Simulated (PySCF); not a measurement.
**SeF₄: structure of the singlet**

Where does singlet SeF₄ go from a tetrahedral start, is the end point a minimum, and what are its modes, charges and moments?

The runs use PySCF 2.14.0; PBE0, basis Se def2-TZVP, F def2-TZVP, no relativity, density fitting.

## (1) Where the work starts

5 atoms, charge 0, spin multiplicity 1.

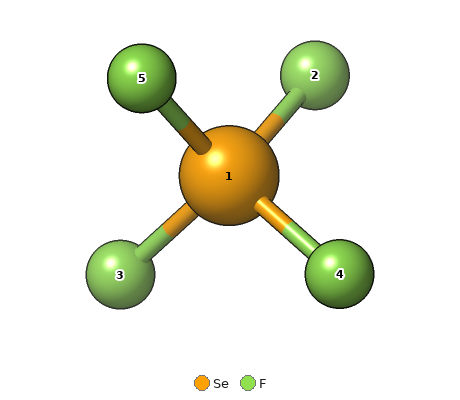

As it starts; selenium orange, fluorine green; atoms are numbered from 1 in the order of the file.

Z-matrix (Å, degrees; charge 0 multiplicity 1):
```
Se
F  1 1.8000
F  1 1.8000 2 109.48
F  1 1.8000 2 109.47 3 120.00
F  1 1.8000 2 109.47 3 -120.00
```

## (2) Finding the electronic state

One driver script runs all steps and calls PySCF; scf.py shows how it sets up the SCF of each step. The optimiser is the driver's own. After this first run the driver tries any further starts and a stability analysis.

Contents of scf.py:

```python
from pyscf import gto, scf, dft
mol = gto.M(atom='''
Se     0.000000     0.000000     0.000000
F     -1.039310    -1.039100     1.039310
F      1.039310    -1.039100    -1.039310
F     -1.039310     1.039100    -1.039310
F      1.039310     1.039100     1.039310''',
    basis={'Se': 'def2-TZVP', 'F': 'def2-TZVP'},
    charge=0, spin=0)
mf = dft.RKS(mol, xc='PBE0')
mf.grids.atom_grid = (50, 194)
aux = {'Se': 'def2-universal-JKFIT', 'F': 'def2-universal-JKFIT'}
mf = mf.density_fit(auxbasis=aux)
mf.conv_tol = 1e-08
mf.diis_space = 10
mf.max_cycle = 60
mf.init_guess = 'minao'
mf.verbose = 4
mf.kernel()
```

Run with:

```sh
> OMP_NUM_THREADS=4 python axn.py task.json out
```

Log:

```text
init E= -2799.81857853338
  HOMO = -0.299177686859252  LUMO = -0.0820775358236682  gap/eV = 5.90760
cycle= 1 E= -2800.06017692746  delta_E= -0.242  |g|= 1.29  |ddm|= 2.67
  HOMO = -0.262636776807184  LUMO = -0.136481736682466  gap/eV = 3.43285
cycle= 2 E= -2799.219848457  delta_E= 0.84  |g|= 2.67  |ddm|= 2.23
  HOMO = -0.322843435102342  LUMO = -0.105921488446535  gap/eV = 5.90275
cycle= 3 E= -2800.33696270072  delta_E= -1.12  |g|= 0.0491  |ddm|= 1.34
  HOMO = -0.317387260076693  LUMO = -0.100124180091703  gap/eV = 5.91203
cycle= 4 E= -2800.33699456046  delta_E= -3.19e-05  |g|= 0.0346  |ddm|= 0.0385
  HOMO = -0.318952388655291  LUMO = -0.100640228486618  gap/eV = 5.94058
cycle= 5 E= -2800.33712744306  delta_E= -0.000133  |g|= 0.00322  |ddm|= 0.0157
  HOMO = -0.318523226495913  LUMO = -0.100042431060005  gap/eV = 5.94517
cycle= 6 E= -2800.33712971587  delta_E= -2.27e-06  |g|= 0.000526  |ddm|= 0.00437
  HOMO = -0.318618764407653  LUMO = -0.100161611436553  gap/eV = 5.94452
cycle= 7 E= -2800.33712977619  delta_E= -6.03e-08  |g|= 0.000132  |ddm|= 0.000896
  HOMO = -0.318602693574341  LUMO = -0.100149953920089  gap/eV = 5.94440
cycle= 8 E= -2800.33712977858  delta_E= -2.39e-09  |g|= 2.56e-05  |ddm|= 7.52e-05
  HOMO = -0.318600114603115  LUMO = -0.100150764895394  gap/eV = 5.94431
Extra cycle  E= -2800.33712977843  delta_E= 1.47e-10  |g|= 4.24e-05  |ddm|= 3.64e-05
converged SCF energy = -2800.33712977843
```

This step, with its further starts and checks, ran for 17 s (4 threads of Arm Neoverse V2, shared host).

The test of internal stability found no lower closed-shell solution.

## (3) Tetrahedral start, singlet: relaxation

The program finds Td symmetry in the start, which this walk keeps. Threshold on the gradient: 0.0003 Eh/bohr, with a further test on the energy change.

Changes to scf.py since step 2:

```diff
@@ -4,4 +4,4 @@
-F     -1.039310    -1.039100     1.039310
-F      1.039310    -1.039100    -1.039310
-F     -1.039310     1.039100    -1.039310
-F      1.039310     1.039100     1.039310''',
+F     -1.039240    -1.039240     1.039240
+F      1.039240    -1.039240    -1.039240
+F     -1.039240     1.039240    -1.039240
+F      1.039240     1.039240     1.039240''',
@@ -17 +16,0 @@
-mf.init_guess = 'minao'
```

The optimiser's trace:

| step | energy (Eh) | change (kJ/mol) | largest symmetric gradient (Eh/bohr) |
| --- | --- | --- | --- |
| 0 | -2800.337130 | 0.00 | 0.00549 |
| 1 | -2800.337631 | -1.32 | 0.00208 |
| 2 | -2800.337724 | -1.56 | 0.00010 |
| 3 | -2800.337724 | -1.56 | 0.00000 |

The walk took 11 s.

Geometry (Å) and forces (eV/Å) at some steps:

```
step 0
Se   0.000   0.000   0.000   0.000   0.000   0.000
F   -1.039  -1.039   1.039  -0.282  -0.282   0.282
F    1.039  -1.039  -1.039   0.282  -0.282  -0.282
F   -1.039   1.039  -1.039  -0.282   0.282  -0.282
F    1.039   1.039   1.039   0.282   0.282   0.282
step 1
Se   0.000   0.000   0.000   0.000   0.000   0.000
F   -1.053  -1.053   1.053   0.107   0.107  -0.107
F    1.053  -1.053  -1.053  -0.107   0.107   0.107
F   -1.053   1.053  -1.053   0.107  -0.107   0.107
F    1.053   1.053   1.053  -0.107  -0.107  -0.107
step 2
Se   0.000   0.000   0.000   0.000   0.000   0.000
F   -1.049  -1.049   1.049   0.005   0.005  -0.005
F    1.049  -1.049  -1.049  -0.005   0.005   0.005
F   -1.049   1.049  -1.049   0.005  -0.005   0.005
F    1.049   1.049   1.049  -0.005  -0.005  -0.005
step 3
Se   0.000   0.000   0.000   0.000   0.000   0.000
F   -1.049  -1.049   1.049   0.000   0.000   0.000
F    1.049  -1.049  -1.049   0.000   0.000   0.000
F   -1.049   1.049  -1.049   0.000   0.000   0.000
F    1.049   1.049   1.049   0.000   0.000   0.000
```

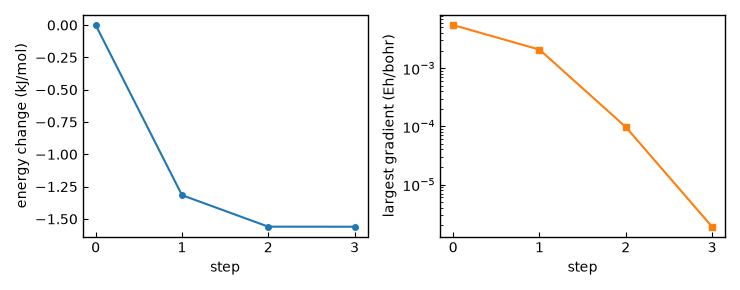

Energy and largest gradient along the walk.

End point (Td, 3 steps, 1.6 kJ/mol gained): Se–F 1.817 Å (×4); F–Se–F 109.5° (×6).

## (4) Vibrations and properties at this point

The point is checked on the finer grid, and tightened if its gradient asks for it. The Hessian and the dipole derivatives come from central differences of analytic gradients, with steps of 0.02 bohr.

Changes to scf.py since step 3:

```diff
@@ -4,4 +4,4 @@
-F     -1.039240    -1.039240     1.039240
-F      1.039240    -1.039240    -1.039240
-F     -1.039240     1.039240    -1.039240
-F      1.039240     1.039240     1.039240''',
+F     -1.048936    -1.048936     1.048936
+F      1.048936    -1.048936    -1.048936
+F     -1.048936     1.048936    -1.048936
+F      1.048936     1.048936     1.048936''',
@@ -11 +11 @@
-mf.grids.atom_grid = (50, 194)
+mf.grids.atom_grid = (75, 302)
@@ -14 +14 @@
-mf.conv_tol = 1e-08
+mf.conv_tol = 1e-10
```

The driver hands on the density of the step before, so the log starts near convergence.

Log of the central SCF (cycles and frontier levels):

```text
init E= -2800.33718607951
  HOMO = -0.326085795618887  LUMO = -0.108964866869877  gap/eV = 5.90816
cycle= 1 E= -2800.33718607949  delta_E= 2.55e-11  |g|= 4.25e-06  |ddm|= 3.37e-06
  HOMO = -0.32608548308913  LUMO = -0.108965050984948  gap/eV = 5.90815
Extra cycle  E= -2800.3371860795  delta_E= -8.64e-12  |g|= 8.05e-06  |ddm|= 5.94e-06
converged SCF energy = -2800.3371860795
```

The whole step took 33 s.

Geometry: Td; Se–F 1.817 Å (×4); F–Se–F 109.5° (×6).

Harmonic modes (main isotopes):

```json
{"symmetry": "t2", "ω (cm⁻¹)": "225i", "IR (km/mol)": "16.4", "μ (u)": "21.35", "type": "bend"}
{"symmetry": "e", "ω (cm⁻¹)": "91", "IR (km/mol)": "0.0", "μ (u)": "19.00", "type": "bend"}
{"symmetry": "t2", "ω (cm⁻¹)": "531", "IR (km/mol)": "766", "μ (u)": "25.72", "type": "stretch"}
{"symmetry": "a1", "ω (cm⁻¹)": "629", "IR (km/mol)": "0.0", "μ (u)": "19.00", "type": "stretch"}
```

μ is the mass of the mode for normalised Cartesian displacements, not the reduced mass of the usual diatomic formula.

With 3 modes imaginary (up to 225i cm⁻¹) this point is a saddle.

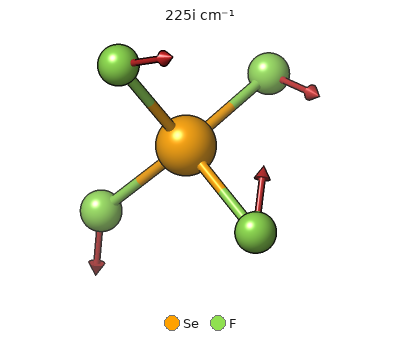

The imaginary mode, as arrows.

Properties at this point:

```
Dipole moment                                                   : 0.00 D
Highest occupied level                                          : -8.87 eV
Lowest empty level                                              : -2.97 eV
Rotational constants                                            : 0.1008, 0.1008, 0.1008 cm⁻¹
Zero-point energy (real modes)                                  : 14.4 kJ/mol
Principal polarisabilities                                      : 35.5, 35.5, 35.5 bohr³
Atomisation energy without zero-point energy                    : 1122 kJ/mol
Principal traceless quadrupole moments about the centre of mass : 0.00, 0.00, 0.00 D Å
```

Populations by atom (charges in e):

```csv
atom,Mulliken,Löwdin,polar tensor,Mayer order to Se1
Se1,1.24,0.98,2.42,–
"F2,3,4,5",-0.31,-0.24,-0.61,0.90
```

Mulliken populations on Se1: s 8.11, p 14.00, d 10.52, f 0.13.

## (5) Leaving the saddle point

The atoms are moved a little along the softest imaginary mode and relaxed again.

The program finds C1 symmetry in the start. The walk stops when the largest gradient is under 0.0003 Eh/bohr and the energy has settled too.

Changes to scf.py since step 4:

```diff
@@ -3,5 +3,5 @@
-Se     0.000000     0.000000     0.000000
-F     -1.048936    -1.048936     1.048936
-F      1.048936    -1.048936    -1.048936
-F     -1.048936     1.048936    -1.048936
-F      1.048936     1.048936     1.048936''',
+Se     0.023948     0.000300     0.038750
+F     -1.135568    -1.072906     0.969435
+F      0.961347    -1.025597    -1.127479
+F     -1.012674     0.948424    -1.051894
+F      1.086157     1.148818     1.046936''',
@@ -11 +11 @@
-mf.grids.atom_grid = (75, 302)
+mf.grids.atom_grid = (50, 194)
@@ -14 +14 @@
-mf.conv_tol = 1e-10
+mf.conv_tol = 1e-08
```

Steps of the walk:

| step | energy (Eh) | change (kJ/mol) | largest gradient (Eh/bohr) |
| --- | --- | --- | --- |
| 0 | -2800.340864 | 0.00 | 0.00792 |
| 1 | -2800.349560 | -22.83 | 0.01419 |
| 2 | -2800.368783 | -73.30 | 0.02137 |
| 3 | -2800.371113 | -79.42 | 0.04762 |
| 4 | -2800.386611 | -120.11 | 0.03125 |
| 5 | -2800.391908 | -134.02 | 0.01842 |
| 6 | -2800.397139 | -147.75 | 0.01407 |
| 7 | -2800.403580 | -164.66 | 0.01994 |
| 8 | -2800.408113 | -176.56 | 0.03558 |
| 9 | -2800.413769 | -191.41 | 0.01489 |
| 10 | -2800.416554 | -198.73 | 0.00986 |
| 11 | -2800.417015 | -199.94 | 0.01009 |
| 12 | -2800.417302 | -200.69 | 0.00607 |
| 13 | -2800.417453 | -201.09 | 0.00180 |
| 14 | -2800.417455 | -201.09 | 0.00177 |
| 15 | -2800.417467 | -201.12 | 0.00035 |
| 16 | -2800.417468 | -201.12 | 0.00011 |

The walk took 56 s.

Geometry (Å) and forces (eV/Å) at some steps:

```
step 0
Se   0.024   0.000   0.039   0.262  -0.362   0.399
F   -1.136  -1.073   0.969  -0.072   0.151  -0.411
F    0.961  -1.026  -1.127  -0.386   0.279   0.009
F   -1.013   0.948  -1.052   0.254  -0.293   0.209
F    1.086   1.149   1.047  -0.057   0.225  -0.205
step 1
Se   0.067  -0.034   0.104   0.302  -0.600   0.345
F   -1.193  -1.079   0.914  -0.327   0.199  -0.564
F    0.913  -1.002  -1.161  -0.484   0.408  -0.084
F   -0.957   0.889  -1.000   0.679  -0.543   0.738
F    1.093   1.226   1.018  -0.169   0.537  -0.434
step 8
Se   0.087  -0.118   0.499  -0.656   0.701  -1.829
F   -1.373  -1.248   0.336   1.572   0.387   0.293
F    0.878  -0.795  -0.851  -0.345  -0.338   0.687
F   -0.908   0.870  -0.444  -0.135   0.291   0.313
F    1.239   1.290   0.335  -0.437  -1.041   0.535
step 16
Se   0.029  -0.050   0.471   0.005  -0.002   0.005
F   -1.235  -1.284   0.294   0.000   0.004  -0.001
F    0.841  -0.846  -0.780   0.003  -0.003   0.001
F   -0.975   0.963  -0.435  -0.002   0.005  -0.005
F    1.263   1.217   0.326  -0.005  -0.003   0.000
```

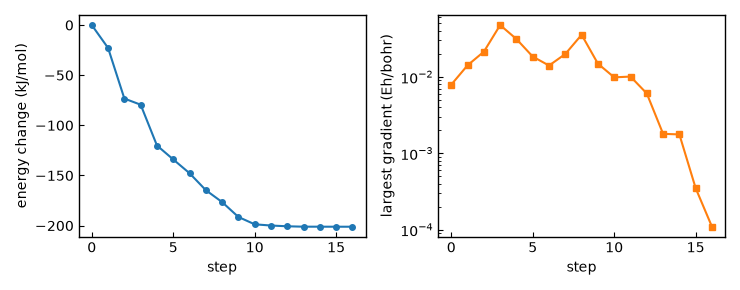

Energy and largest gradient along the walk.

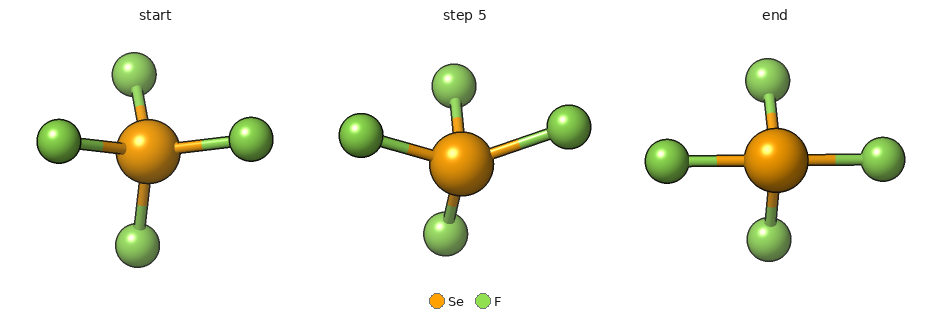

The geometry along the walk, at one scale.

End point (C2v, 16 steps, 201.1 kJ/mol gained): Se–F 1.690 Å (×2), Se–F 1.775 Å (×2); F–Se–F 86.6° (×4), F–Se–F 99.8°, F–Se–F 169.4°.

## (6) Is it a minimum? Harmonic modes

The same treatment as at the point before.

Changes to scf.py since step 5:

```diff
@@ -3,5 +3,5 @@
-Se     0.023948     0.000300     0.038750
-F     -1.135568    -1.072906     0.969435
-F      0.961347    -1.025597    -1.127479
-F     -1.012674     0.948424    -1.051894
-F      1.086157     1.148818     1.046936''',
+Se     0.027000    -0.030842     0.304735
+F     -1.236074    -1.262284     0.113558
+F      0.844794    -0.831732    -0.939526
+F     -0.980643     0.986911    -0.593726
+F      1.259013     1.236081     0.145345''',
@@ -11 +11 @@
-mf.grids.atom_grid = (50, 194)
+mf.grids.atom_grid = (75, 302)
@@ -14 +14 @@
-mf.conv_tol = 1e-08
+mf.conv_tol = 1e-10
```

SCF at the final geometry:

```text
init E= -2800.41741258972
  HOMO = -0.376880354442838  LUMO = -0.0969900272757442  gap/eV = 7.61620
cycle= 1 E= -2800.4174125897  delta_E= 2.18e-11  |g|= 1.53e-05  |ddm|= 1.08e-05
  HOMO = -0.376878256563675  LUMO = -0.0969908085180506  gap/eV = 7.61613
cycle= 2 E= -2800.41741258961  delta_E= 8.82e-11  |g|= 2.66e-05  |ddm|= 1.89e-05
  HOMO = -0.376879586173752  LUMO = -0.0969902801553886  gap/eV = 7.61618
cycle= 3 E= -2800.41741258973  delta_E= -1.2e-10  |g|= 9.1e-07  |ddm|= 1.2e-05
  HOMO = -0.376879576132242  LUMO = -0.0969902875548172  gap/eV = 7.61618
cycle= 4 E= -2800.41741258972  delta_E= 1.18e-11  |g|= 5.52e-08  |ddm|= 4.09e-07
  HOMO = -0.376879585973177  LUMO = -0.0969902975783228  gap/eV = 7.61618
Extra cycle  E= -2800.41741258973  delta_E= -1.55e-11  |g|= 6.03e-08  |ddm|= 7.84e-08
converged SCF energy = -2800.41741258973
```

The whole step ran for 76 s (4 threads of Arm Neoverse V2, shared host).

Geometry: C2v; Se–F 1.691 Å (×2), Se–F 1.774 Å (×2); F–Se–F 86.3° (×4), F–Se–F 100.5°, F–Se–F 168.6°.

Modes, for the most abundant isotopes:

```tsv
symmetry	ω (cm⁻¹)	IR (km/mol)
a1	169	1.1
b1	247	13.5
a1	367	28.4
a2	370	0.0
b2	406	14.2
a1	579	1.4
b2	635	359
b1	735	115
a1	756	59.5
```

Every mode is real; the point is a minimum.

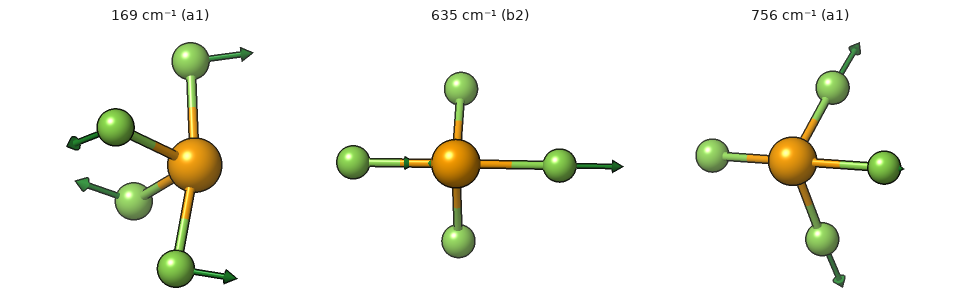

Displacements of 3 of the modes, as arrows (one member where a mode is degenerate).

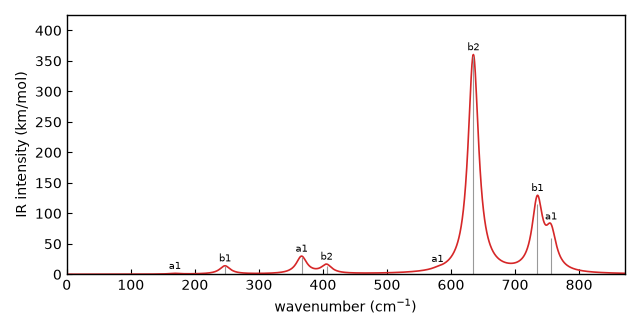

The harmonic infrared spectrum (widths in cm⁻¹). Lines are broadened to a width of 20 cm⁻¹ (Lorentzian).

Constants and moments:

```yaml
Dipole_moment: 1.77 D
Highest_occupied_level: -10.26 eV
Lowest_empty_level: -2.64 eV
Rotational_constants: 0.1772, 0.1129, 0.0923 cm⁻¹
Zero-point_energy: 25.5 kJ/mol
Principal_polarisabilities: 23.2, 27.5, 35.0 bohr³
Atomisation_energy_without_zero-point_energy: 1333 kJ/mol
Principal_traceless_quadrupole_moments_about_the_centre_of_mass: -7.75, 2.87, 4.88 D Å
Entropy_at_298.15_K_and_1_bar: 312.4 J/(mol K)
Heat_capacity_Cp_at_298.15_K: 82.2 J/(mol K)
Enthalpy_at_298.15_K_above_0_K: 16.73 kJ/mol
Rotational_symmetry_number: 2
```

Populations by atom (charges in e):

```csv
atom,Mulliken,Löwdin,polar tensor,Mayer order to Se1
Se1,1.08,0.69,2.44,–
"F2,5",-0.33,-0.24,-0.70,0.91
"F3,4",-0.21,-0.10,-0.52,1.05
```

Outer orbital energies (eV). occupied: -13.82, -13.58, -13.48, -12.32, -12.20, -11.90, -11.74, -10.26; empty: -2.64, -0.80, 0.52, 4.81.

Mulliken populations on Se1: s 7.88, p 14.29, d 10.59, f 0.15.

## (7) All stationary points

| spin | group | bonds | imaginary modes (cm⁻¹) | ΔE (kJ/mol) | with zero-point energy |
| --- | --- | --- | --- | --- | --- |
| singlet | C2v | Se–F 1.691 Å (×2), Se–F 1.774 Å (×2) | none | 0.0 | 0.0 |
| singlet | Td | Se–F 1.817 Å (×4) | 225i, 225i, 225i | 210.6 | – |

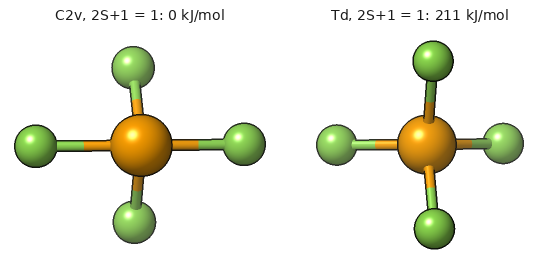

The points, lowest first (selenium orange, fluorine green).

## (8) Summary of results

| quantity | value |
| --- | --- |
| minimum | singlet, C2v |
| geometry | Se–F 1.691 Å (×2), Se–F 1.774 Å (×2); F–Se–F 86.3° (×4), F–Se–F 100.5°, F–Se–F 168.6° |
| wavenumbers (cm⁻¹) | 169 (a1), 247 (b1), 367 (a1), 370 (a2), 406 (b2), 579 (a1), 635 (b2), 735 (b1), 756 (a1) |
| dipole moment | 1.77 D |
| highest occupied, lowest empty level | -10.26, -2.64 eV |
| polar-tensor charge of Se1 | +2.44 e |
| zero-point energy | 25.5 kJ/mol |
| entropy at 298.15 K | 312.4 J/(mol K) |
| atomisation energy (no zero-point energy) | 1333 kJ/mol |

**Reading.** The tetrahedral start (Td) ends in a minimum of C2v symmetry, after a stop at a higher-order saddle point 210.6 kJ/mol higher, from which it was pushed off along an imaginary mode. In the infrared the band at 635 cm⁻¹ (b2, stretch) leads. Only this shape and spin were tried, so other structures or states may lie lower.

The search up to here took 3.2 min.
